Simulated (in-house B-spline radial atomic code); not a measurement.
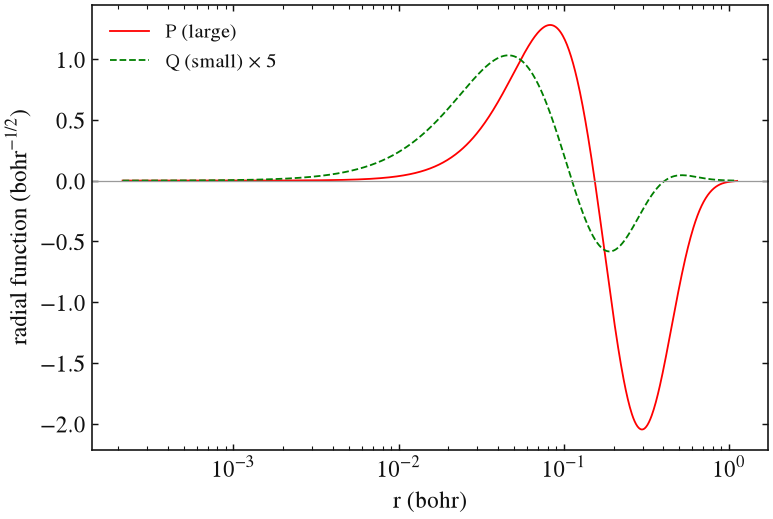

The Pu⁴⁵⁺ ion; electrons: [Kr] 4d10 4f3 (open shells shared over both j by 2j + 1). Theory: Dirac-Hartree-Fock, average of configuration, Fermi nucleus, basis-set limit (computed with an in-house B-spline radial code).

The plot shows the large and small radial components of the 4d3/2 spinor.

Read the plot.

Answer. The spinor has κ = 2: the large component has l = 2 and 1 radial node (r = 0.154 bohr), the small one has l = 1. The small component carries 0.37 % of the norm; ⟨r⟩ = 0.310 bohr and the eigenvalue is −2617 eV.

Timing: a run of the calculation behind this took 0.91 s (wall time) on one thread (processor not recorded).
